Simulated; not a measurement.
## SiO$_{2}$: single-point calculation

System: SiO$_{2}$ (36 atoms in the cell).
Method: DFT, PBE, dispersion d3bjatm, plane waves, PAW, no spin polarisation.

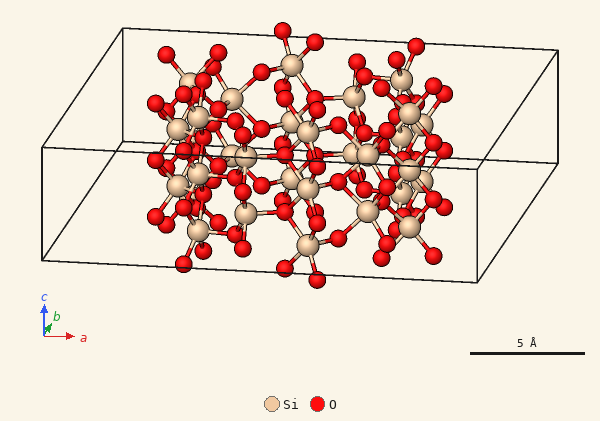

The structure as given in the input (ball-and-stick view of the 2 repeat of the cell, with the vacuum cut short, seen slightly off an axis; bonded neighbours outside the cell are drawn too). Near neighbours in the crystal (not all of them lie inside the picture): Si has 5 O at 1.67 to 1.85 Å; O has 2 Si at 1.67 Å; O has 3 Si at 1.74 to 1.85 Å.

**Key numbers**

| quantity | value |
| --- | --- |
| outcome | converged |
| electrons treated | 192 |
| free energy | −21278.1068 eV |
| Fermi energy | −3.629 eV |
| gap on the k-point mesh | 5.12 eV |
| largest force (length of the vector) | 0.036 eV/Å |
| hardware | 8 threads of Intel Xeon (Granite Rapids), 192 GiB of memory available, shared host |
| wall time | 11 s (CPU time 81 s) |
| peak memory | 5.7 GiB |

Settings chosen away from the usual ones: scf.occupations.width removed; scf.occupations.method set to tetrahedron_uncorrected (from gaussian); hamiltonian.dispersion set to d3bjatm.

**Input file**
```yaml
crystal:
  lattice:
    - [19.1, 0.0, 0.0]
    - [0.0, 19.4, 0.0]
    - [0.0, 0.0, 2.5911923229]
  atoms:
    - { symbol: Si, position: [0.7728787536, 0.5683805446, 0.5] }
    - { symbol: Si, position: [0.7015875841, 0.6935344195, 1.0] }
    - { symbol: Si, position: [0.5762882494, 0.7668442903, 0.5] }
    - { symbol: Si, position: [0.4305447186, 0.7686454782, 0.0] }
    - { symbol: Si, position: [0.3034120034, 0.6984748711, 0.5] }
    - { symbol: Si, position: [0.2289388848, 0.5751163796, 1.0] }
    - { symbol: Si, position: [0.2271212464, 0.4316194554, 0.5] }
    - { symbol: Si, position: [0.2984124159, 0.3064655805, 0.0] }
    - { symbol: Si, position: [0.4237117506, 0.2331557097, 0.5] }
    - { symbol: Si, position: [0.5694552814, 0.2313545218, 0.0] }
    - { symbol: Si, position: [0.6965879966, 0.3015251289, 0.5] }
    - { symbol: Si, position: [0.7710611152, 0.4248836204, 1.0] }
    - { symbol: O, position: [0.8193617028, 0.598331326, 1.0] }
    - { symbol: O, position: [0.7266460357, 0.7423476286, 0.5] }
    - { symbol: O, position: [0.5731973248, 0.8214540162, 1.0] }
    - { symbol: O, position: [0.4001329018, 0.8144156699, 0.5] }
    - { symbol: O, position: [0.2538352911, 0.7231521039, 1.0] }
    - { symbol: O, position: [0.1734715659, 0.5720760802, 0.5] }
    - { symbol: O, position: [0.1806382972, 0.401668674, 1.0] }
    - { symbol: O, position: [0.2733539643, 0.2576523714, 0.5] }
    - { symbol: O, position: [0.4268026752, 0.1785459838, 0.0] }
    - { symbol: O, position: [0.5998670982, 0.1855843301, 0.5] }
    - { symbol: O, position: [0.7461647089, 0.2768478961, 1.0] }
    - { symbol: O, position: [0.8265284341, 0.4279239198, 0.5] }
    - { symbol: O, position: [0.7393632364, 0.5089427276, 0.0] }
    - { symbol: O, position: [0.7027256301, 0.6255599241, 0.5] }
    - { symbol: O, position: [0.6117973238, 0.7085399351, 1.0] }
    - { symbol: O, position: [0.4909088675, 0.7356347938, 0.5] }
    - { symbol: O, position: [0.3724539752, 0.6995875135, 1.0] }
    - { symbol: O, position: [0.2881598799, 0.6100744547, 0.5] }
    - { symbol: O, position: [0.2606367636, 0.4910572724, 1.0] }
    - { symbol: O, position: [0.2972743699, 0.3744400759, 0.5] }
    - { symbol: O, position: [0.3882026762, 0.2914600649, 1.0] }
    - { symbol: O, position: [0.5090911325, 0.2643652062, 0.5] }
    - { symbol: O, position: [0.6275460248, 0.3004124865, 0.0] }
    - { symbol: O, position: [0.7118401201, 0.3899255453, 0.5] }
basis:
  ecutwfc: 420
kpoints:
  mp_grid: { grid: [1, 1, 17] }
hamiltonian:
  xc: pbe
  dispersion: d3bjatm
scf:
  occupations: { method: tetrahedron_uncorrected }
output:
  forces: true
  eigenvalues: true
  stress: true
```

Launch command:
```bash
dft run input.yaml --threads 8 --pin off --max-ram 18432MiB --backend cpu --events-out ev --progress --plain --runs-dir out
```

**What the program printed**
```
Engine: dft, x86_64-unknown-linux-gnu
Pseudopotentials: kind: paw
Pseudopotential: Si, paw, valence charge 4, recommended cutoff 420 eV (normal), Si.paw
Pseudopotential: O, paw, valence charge 6, recommended cutoff 420 eV (normal), O.paw
Functional definition: PBE
  parameter kappa = 0.804
  parameter beta = 0.06672455060314922
  exchange = pbe_x(kappa = kappa, mu = beta*pi^2/3)
  correlation = pbe_c(beta = beta)
Crystal: 36 atoms, lattice volume = 960.140 Å³
Basis set: ecut = 420 eV, 18891 PW (Γ), exchange–correlation on 256×270×36 points (8 copies of the dense FFT grid, shifted against one another)
Bands: 132, of which v1, the nominal top of the filled ones, is band 96 counted from 1 (95 counted from 0)
Symmetry: 4 space group operations
Space group: P2/m (ITA 10), of the structure as read, at distance tolerance 9.9e-5 Å
k-points: 9 of 17
Non-local potential: Si, projectors of the file, l = 0: 2, l = 1: 2, l = 2: 2
Non-local potential: O, projectors of the file, l = 0: 2, l = 1: 2, l = 2: 1
PAW form: soft (Blöchl's): semilocal exchange-correlation on the pseudo side does not see the compensation charge
PAW one-centre angular grid: Si, 110 points (default); XC on 64 Gauss nodes
PAW one-centre angular grid: O, 110 points (default); XC on 64 Gauss nodes
Initial density: superposition of atomic densities (neutral atoms: chi_scale 0, normalization atom), corrected by the library's trained network
Initial wavefunctions: pseudopotential atomic-orbital guess
Functional: x = pbe(κ = 0.804, μ = 0.2195149727645171), c = pbe(β = 0.06672455060314922)
SCF iter   1: F=—  HF=-21278.201003 eV  |F-HF|=—  |Δ(HF+E_count)|=         —  Δρ=4.42e-3  dr2=5.31e-1  ethr=1.77e-3  ⟨swp⟩=9.4  Hψ=6964  notcnv=0  defer=164
preconditioner: auto → Resta (q_TF=auto, 2.086 Å⁻¹)  ε∞=2.1  [insulator: Δε(μ)=5.153 eV  Ē_g=15.924 eV  n_scr=128 (ndim 8)  ℏωp=16.6 eV  f_vac=0.593  ε∞_Penn≈2.1  vacuum switching on, ρ_ref=1.8e-2 e/Å³]
SCF iter   2: F=—  HF=-21278.115250 eV  |F-HF|=—  |Δ(HF+E_count)|=   8.58e-2  Δρ=3.59e-3  dr2=9.40e-2  ethr=2.77e-4  ⟨swp⟩=4.1  Hψ=2353  notcnv=0  defer=249
SCF iter   3: F=—  HF=-21278.101655 eV  |F-HF|=—  |Δ(HF+E_count)|=   1.36e-2  Δρ=8.69e-4  dr2=1.47e-2  ethr=4.89e-5  ⟨swp⟩=3.1  Hψ=2007  notcnv=0  defer=249
SCF iter   4: F=—  HF=-21278.106082 eV  |F-HF|=—  |Δ(HF+E_count)|=   4.43e-3  Δρ=3.44e-4  dr2=1.58e-3  ethr=7.66e-6  ⟨swp⟩=3.0  Hψ=1595  notcnv=0  defer=249
SCF iter   5: F=—  HF=-21278.107339 eV  |F-HF|=—  |Δ(HF+E_count)|=   1.26e-3  Δρ=1.24e-4  dr2=1.09e-4  ethr=8.24e-7  ⟨swp⟩=4.7  Hψ=2453  notcnv=0  defer=249
SCF iter   6: F=—  HF=-21278.107336 eV  |F-HF|=—  |Δ(HF+E_count)|=   3.16e-6  Δρ=2.26e-5  dr2=3.18e-6  ethr=5.69e-8  ⟨swp⟩=3.6  Hψ=1755  notcnv=0  defer=249
SCF iter   7: F=—  HF=-21278.106795 eV  |F-HF|=—  |Δ(HF+E_count)|=   5.41e-4  Δρ=8.66e-6  dr2=5.22e-7  ethr=1.66e-9  ⟨swp⟩=4.3  Hψ=2869  notcnv=0  defer=249
iter 8 met the thresholds in force, and the SCF goes on: an eigenvalue changes by 212.44 meV, over its tolerance of 10.00 meV (output.eigenvalues, Limitations)
SCF iter   8: F=-21278.106795 eV  HF=-21278.106795 eV  |F-HF|=6.11e-8  |Δ(HF+E_count)|=   5.02e-8  Δρ=3.51e-6  dr2=8.87e-8  ethr=5.21e-11  ⟨swp⟩=17.0  Hψ=7765  notcnv=0
iter 9 met the thresholds in force, and the SCF goes on: an eigenvalue changes by 212.44 meV, over its tolerance of 10.00 meV (output.eigenvalues, Limitations)
SCF iter   9: F=-21278.106795 eV  HF=-21278.106795 eV  |F-HF|=1.12e-9  |Δ(HF+E_count)|=   1.26e-8  Δρ=1.31e-6  dr2=8.49e-9  ethr=4.62e-11  ⟨swp⟩=3.0  Hψ=4427  notcnv=0
SCF iter  10: F=-21278.106795 eV  HF=-21278.106795 eV  |F-HF|=8.73e-11  |Δ(HF+E_count)|=   2.06e-9  Δρ=3.43e-7  dr2=6.85e-10  ethr=4.42e-12  ⟨swp⟩=2.0  Hψ=3157  notcnv=0
SCF 1 converged in 10 iterations: F = -21278.106795 eV  dr2 = 6.85e-10
  greatest PAW one-centre occupation: 0.870 electrons in one spin orbital (limit 2), on the O atom at site 18 (counted from 0), in its partial waves of l = 0
```

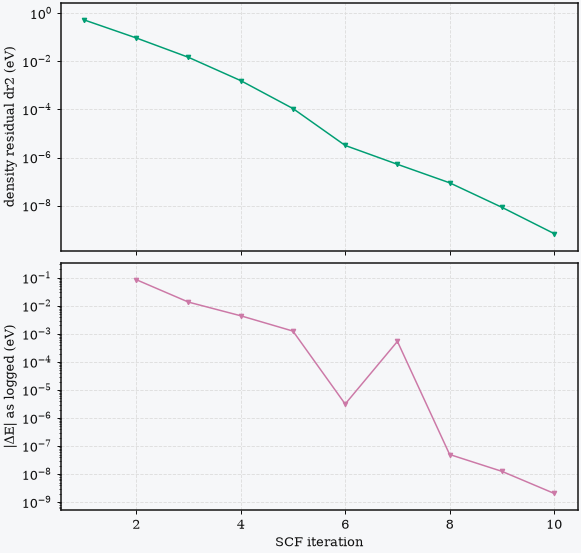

Convergence of the self-consistent field: density residual dr2 and size of the energy change against the SCF iteration. The residual falls at every step.

```
SCF converged after 10 iterations
an eigenvalue changed by more than its tolerance at an iteration that met the thresholds in force, so the SCF went on 2 times: the last check found none over its tolerance
Free energy (F): -21278.106795 eV
Harris-Foulkes:  -21278.106795 eV  (|F-HF|=8.73e-11)
Internal energy: -21278.106795 eV  (E = F + TS)
E sigma→0 (E₀):  -21278.106795 eV
Fermi energy:    -3.628574 eV
--- Per-component energies (eV) ---
  E_band       = -2015.264894
  E_kinetic    = 4817.919643
  E_local      = -59949.791708  (includes V_loc(G=0)·N_el)
  E_nonlocal   = 1424.458810
  E_hartree    = 27724.398889
  E_xc         = -2457.460737
  E_vxc        = -2855.521192  (∫ρ·V_xc dr)
  E_paw        = -9958.163732  (= ΣΔE_a)
  E_vpaw       = -901.188862  (= ΣTr[D̂ρ^β])
  E_aug_tail   = 0.060458  (compensation charges beyond the density's cutoff)
  E_ewald      = 17124.573356
  E_disp       = -4.101775  (pairwise vdW)
  E_smearing   = -0.000000  (= −TS)
  E_closure    = -0.000000  (closes the sum)
  Σ components = -21278.106795   (vs F -21278.106795, Δ=0.00e0)
--- Forces (eV/Å), atoms counted from 1 ---
  atom   1  Si    -0.03196744    -0.01300674     0.00000000
  atom   2  Si    -0.02172311    -0.02867052     0.00000000
  atom   3  Si    -0.00400969    -0.03450869     0.00000000
  atom   4  Si     0.01287364    -0.03225700    -0.00000000
  atom   5  Si     0.02858360    -0.02172789    -0.00000000
  atom   6  Si     0.03411150    -0.00356464    -0.00000000
  atom   7  Si     0.03196744     0.01300674    -0.00000000
  atom   8  Si     0.02172311     0.02867052    -0.00000000
  atom   9  Si     0.00400969     0.03450869    -0.00000000
  atom  10  Si    -0.01287364     0.03225700     0.00000000
  atom  11  Si    -0.02858360     0.02172789     0.00000000
  atom  12  Si    -0.03411150     0.00356464     0.00000000
  atom  13  O     -0.02790885    -0.01096799     0.00000000
  atom  14  O     -0.01993094    -0.02355718     0.00000000
  atom  15  O     -0.00540914    -0.02952277     0.00000000
  atom  16  O      0.01094403    -0.02811592    -0.00000000
  atom  17  O      0.02354767    -0.01997366    -0.00000000
  atom  18  O      0.02921316    -0.00554383    -0.00000000
  atom  19  O      0.02790885     0.01096799    -0.00000000
  atom  20  O      0.01993094     0.02355718    -0.00000000
  atom  21  O      0.00540914     0.02952277    -0.00000000
  atom  22  O     -0.01094403     0.02811592     0.00000000
  atom  23  O     -0.02354767     0.01997366     0.00000000
  atom  24  O     -0.02921316     0.00554383     0.00000000
  atom  25  O     -0.00140652     0.00885592     0.00000000
  atom  26  O     -0.00475006     0.00624886     0.00000000
  atom  27  O     -0.00754539     0.00352759     0.00000000
  atom  28  O     -0.00835600    -0.00131962     0.00000000
  atom  29  O     -0.00623594    -0.00476149     0.00000000
  atom  30  O     -0.00351415    -0.00753874     0.00000000
  atom  31  O      0.00140652    -0.00885592    -0.00000000
  atom  32  O      0.00475006    -0.00624886    -0.00000000
  atom  33  O      0.00754539    -0.00352759    -0.00000000
  atom  34  O      0.00835600     0.00131962    -0.00000000
  atom  35  O      0.00623594     0.00476149    -0.00000000
  atom  36  O      0.00351415     0.00753874    -0.00000000
  max |Σ_I F_I| component: 2.08e-17 eV/Å
--- Stress (GPa, compression-positive) ---
       -0.408495      -0.000118       0.000000
       -0.000118      -0.406362       0.000000
        0.000000       0.000000      -0.708769
  P = ⅓ Tr σ = -0.5079 GPa (-5.079 kbar)
--- Band table (eV; the first three rows and the last of 9) ---
  k-point 0: bands = ["-24.1538", "-24.0651", "-24.0649", "-23.8065", "-23.8064", "-23.4031", "-23.4031", "-22.9009", "-22.9008", "-22.3791", "-22.3791", "-22.0641", "-21.4655", "-21.2517", "-21.2516", "-20.9988", "-20.9988", "-20.8480", "-20.8480", "-20.7791", "-20.7790", "-20.7556", "-20.7554", "-20.7508", "-12.0576", "-11.8244", "-11.8242", "-11.1654", "-11.1650", "-10.1933", "-10.1931", "-9.0916", "-9.0912", "-8.2588", "-8.2586", "-8.1093", "-7.9861", "-7.9438", "-7.9435", "-7.8508", "-7.8504", "-7.7840", "-7.7839", "-7.7687", "-7.7686", "-7.6059", "-7.6058", "-7.2825", "-6.4413", "-6.3817", "-6.3816", "-6.2125", "-6.2123", "-5.9620", "-5.9620", "-5.6759", "-5.6758", "-5.4144", "-5.4142", "-5.2817", "-5.0710", "-5.0704", "-5.0198", "-5.0197", "-4.9858", "-4.9856", "-4.9821", "-4.9479", "-4.9241", "-4.9217", "-4.9215", "-4.8520", "-4.8520", "-4.8170", "-4.8169", "-4.8066", "-4.8062", "-4.8060", "-4.8058", "-4.8056", "-4.7884", "-4.7883", "-4.7110", "-4.7109", "-4.4156", "-4.4154", "-4.2958", "-4.2348", "-4.2342", "-3.9713", "-3.9713", "-3.9158", "-3.8868", "-3.8867", "-3.8709", "-3.8707", "1.4913", "1.7583", "1.7593", "2.3208", "2.3295", "2.9038", "2.9045", "3.2799", "3.2826", "3.4327", "3.4329", "3.4627", "4.1049", "4.2700", "4.5361", "4.5369", "5.1048", "5.1967", "5.2842", "5.3315", "5.3405", "5.4721", "5.4839", "5.4962", "5.5479", "6.0014", "6.1286", "6.1704", "6.1872", "6.3018", "6.3182", "6.4207", "6.5822", "6.8009", "6.8798", "6.9188"]
  k-point 1: bands = ["-24.1098", "-24.0216", "-24.0215", "-23.7647", "-23.7646", "-23.3641", "-23.3641", "-22.8660", "-22.8659", "-22.3496", "-22.3496", "-22.0403", "-21.4330", "-21.2239", "-21.2238", "-20.9739", "-20.9739", "-20.8238", "-20.8238", "-20.7546", "-20.7545", "-20.7307", "-20.7305", "-20.7257", "-12.0176", "-11.7875", "-11.7873", "-11.1374", "-11.1370", "-10.1786", "-10.1785", "-9.0899", "-9.0895", "-8.2477", "-8.2475", "-8.0859", "-7.9715", "-7.9299", "-7.9296", "-7.8372", "-7.8369", "-7.7688", "-7.7687", "-7.7531", "-7.7530", "-7.6090", "-7.6090", "-7.2983", "-6.6707", "-6.6118", "-6.6117", "-6.4465", "-6.4464", "-6.2004", "-6.2004", "-5.9074", "-5.9072", "-5.6316", "-5.6315", "-5.4858", "-5.3369", "-5.1821", "-5.1820", "-5.0522", "-5.0522", "-5.0276", "-5.0273", "-5.0176", "-5.0176", "-4.9958", "-4.9956", "-4.9895", "-4.9483", "-4.9481", "-4.9123", "-4.9121", "-4.9080", "-4.9078", "-4.8593", "-4.7611", "-4.7097", "-4.7096", "-4.6091", "-4.6091", "-4.3798", "-4.3796", "-4.2797", "-4.2017", "-4.2013", "-3.9522", "-3.9522", "-3.8933", "-3.8662", "-3.8660", "-3.8529", "-3.8529", "1.6791", "1.9299", "1.9310", "2.4622", "2.4714", "3.0318", "3.0326", "3.4164", "3.4194", "3.5875", "3.5878", "3.6259", "4.1672", "4.3555", "4.6042", "4.6049", "5.1875", "5.2635", "5.3565", "5.4033", "5.4115", "5.5403", "5.5477", "5.5605", "5.6361", "6.0496", "6.2120", "6.2557", "6.3084", "6.4116", "6.4268", "6.4914", "6.6785", "6.8376", "6.9177", "7.0525"]
  k-point 2: bands = ["-23.9798", "-23.8933", "-23.8931", "-23.6414", "-23.6413", "-23.2496", "-23.2496", "-22.7641", "-22.7640", "-22.2649", "-22.2649", "-21.9732", "-21.3372", "-21.1426", "-21.1425", "-20.9017", "-20.9016", "-20.7538", "-20.7538", "-20.6839", "-20.6837", "-20.6585", "-20.6584", "-20.6529", "-11.9013", "-11.6817", "-11.6815", "-11.0620", "-11.0617", "-10.1492", "-10.1491", "-9.1063", "-9.1060", "-8.2358", "-8.2355", "-8.0242", "-7.9912", "-7.9469", "-7.9467", "-7.8427", "-7.8424", "-7.7556", "-7.7555", "-7.7322", "-7.7321", "-7.6476", "-7.6475", "-7.3835", "-7.1767", "-7.1195", "-7.1193", "-6.9596", "-6.9596", "-6.7129", "-6.7129", "-6.3999", "-6.3997", "-6.1086", "-6.1085", "-6.0206", "-5.8715", "-5.7352", "-5.7351", "-5.5458", "-5.5458", "-5.4547", "-5.4546", "-5.4375", "-5.4314", "-5.4313", "-5.4260", "-5.4258", "-4.8589", "-4.8584", "-4.8013", "-4.8012", "-4.7882", "-4.7881", "-4.7514", "-4.6226", "-4.5943", "-4.5942", "-4.5102", "-4.5101", "-4.2991", "-4.2990", "-4.2413", "-4.1375", "-4.1371", "-3.9139", "-3.9138", "-3.8445", "-3.8218", "-3.8216", "-3.8158", "-3.8157", "2.1473", "2.3578", "2.3590", "2.8102", "2.8201", "3.3348", "3.3357", "3.7288", "3.7324", "3.9395", "3.9397", "3.9978", "4.3405", "4.5997", "4.7747", "4.7751", "5.3794", "5.4555", "5.4914", "5.6066", "5.6125", "5.6622", "5.7581", "5.7733", "5.8848", "6.2091", "6.4319", "6.4795", "6.6064", "6.6109", "6.6225", "6.7052", "6.9334", "6.9391", "7.0257", "7.2691"]
  k-point 8: bands = ["-22.1066", "-22.0843", "-22.0841", "-22.0262", "-22.0261", "-21.9558", "-21.9558", "-21.8978", "-21.8977", "-21.8643", "-21.8642", "-21.8541", "-20.1458", "-20.1456", "-20.1454", "-20.1416", "-20.1414", "-20.1251", "-20.1251", "-20.0983", "-20.0981", "-20.0734", "-20.0732", "-20.0633", "-11.8049", "-11.8049", "-11.7485", "-11.7484", "-11.6349", "-11.6348", "-11.5166", "-11.5165", "-11.3519", "-11.3102", "-11.3101", "-11.1032", "-9.6667", "-9.5534", "-9.4564", "-9.4563", "-9.3919", "-9.3918", "-9.2273", "-9.2272", "-9.2226", "-9.2225", "-9.1782", "-9.1782", "-8.7231", "-8.6373", "-8.6371", "-8.4827", "-8.3680", "-8.3679", "-8.3069", "-8.3067", "-8.0850", "-8.0847", "-7.9976", "-7.9975", "-6.0084", "-6.0010", "-6.0010", "-6.0004", "-6.0003", "-5.9957", "-5.9947", "-5.9945", "-5.9906", "-5.9906", "-5.9899", "-5.9898", "-4.6091", "-4.6089", "-4.5505", "-4.5503", "-4.4905", "-4.4903", "-4.3703", "-4.3701", "-4.3396", "-4.3395", "-4.2794", "-4.2707", "-3.7418", "-3.7013", "-3.7011", "-3.6955", "-3.6847", "-3.6845", "-3.6541", "-3.6539", "-3.6441", "-3.6438", "-3.6286", "-3.6286", "3.1797", "3.1798", "3.2049", "3.2052", "3.2512", "3.2516", "3.2784", "3.2786", "3.3155", "3.3604", "3.3606", "3.4106", "4.8169", "4.8171", "5.0478", "5.0493", "5.2539", "5.2552", "5.8858", "5.8861", "6.2274", "6.2276", "6.7258", "7.0951", "7.6897", "8.0752", "8.3209", "8.3213", "8.4635", "8.4640", "8.4993", "8.5025", "8.5038", "8.5058", "8.5060", "8.5222"]
```

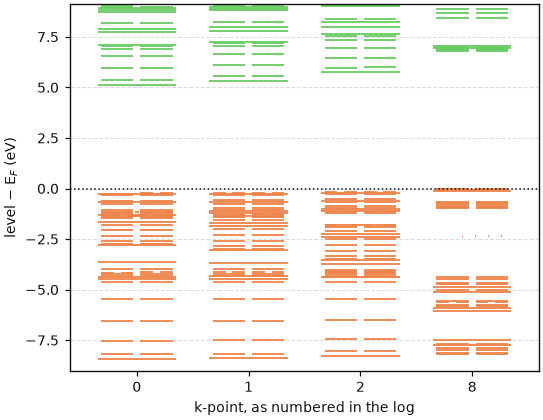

Kohn–Sham levels near the Fermi level (dotted) at the few k-points that the log prints; levels within 0.02 eV of each other stand side by side. Among these points the highest filled and lowest empty levels are 5.12 eV apart, which is the gap on the mesh.
